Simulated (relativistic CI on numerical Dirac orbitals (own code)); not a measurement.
```
atom Zr  Z=40  charge=4  electrons=36
nucleus A=90  rms_radius_fm=4.2694
hamiltonian dirac-coulomb  breit=on  qed=on  c_scale=1
orbitals kli  potential=per-configuration
slater_scale 0.7
correlation none
mixing on
configurations
  [Ar] 3d10 4s2 4p6
  [He] 2s2 2p5 3s2 3p6 3d10 4s2 4p6 4d
end
absorption L2,3 T=300 lorentz=2.4 gauss=0.5
crystal_field free
```

Multiplet model: relativistic Dirac–Coulomb–Breit theory, one configuration a step, Slater integrals scaled by 0.7, 300 K, Voigt broadening (Lorentzian 2.4 eV, Gaussian 0.5 eV full widths), computed with a radial Dirac CI code.

The L₂,₃ X-ray absorption spectrum that results:

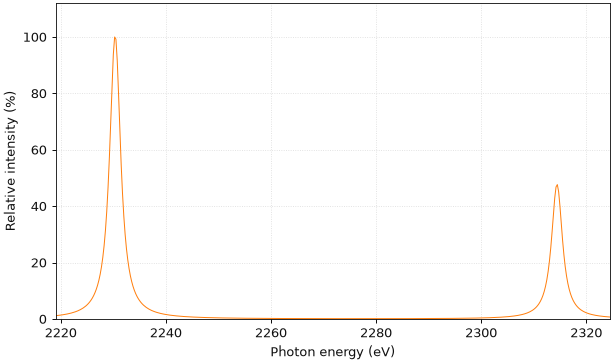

The main maxima lie at 2230.3 eV (100) and 2314.4 eV (48), heights in % of the largest; the centroid is at 2257.4 eV. The lower edge holds 0.68 of the intensity (branching ratio, edges parted at 2272 eV), and the core spin-orbit splitting of the orbitals is 87.6 eV. The ground state has S = 0.00.

Caveat: free-ion energies, so absolute edge positions are off by a few eV from solids.
